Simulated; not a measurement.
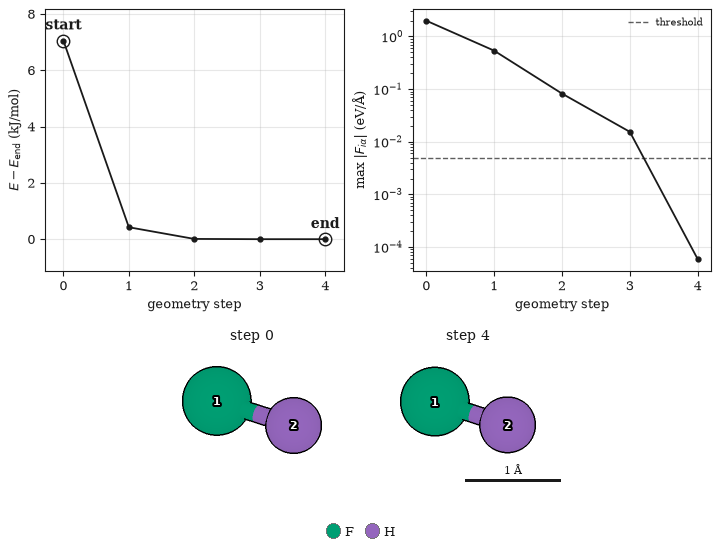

First and last geometry of a relaxation of HF, with the history of the run. A ball-and-stick model, seen at a tilt.

It is one of the separated products of a reaction.

The calculation used RKS PBE0-D4/def2-TZVP. Settings: force threshold 0.005 eV/Å; at most 200 steps.

Read the history and describe the run.

It converged. The largest moves after the best rigid fit, 0.026 Å, are those of F1 and H2. By element the largest moves are F 0.026 Å, H 0.026 Å. Near-neighbour distances that change, for instance: F1–H2 0.972 → 0.920 Å. The energy falls by 7.06 kJ/mol in 4 geometry steps. Largest force component: 2 eV/Å at the start, under 0.0001 eV/Å at the end.

| step | E − E(0), kJ/mol | largest force component, eV/Å |
| --- | --- | --- |
| 0 | 0.00 | 1.9989 |
| 1 | -6.63 | 0.5388 |
| 2 | -7.05 | 0.0823 |
| 3 | -7.06 | 0.0154 |
| 4 | -7.06 | 0.0001 |

Cost: the PBE0-D4/def2-TZVP relaxation behind this (2 atoms in its input) needed 0.95 s of wall time on 4 threads of Arm Neoverse V1. The host was shared, so the time is rough. The program was a development build.
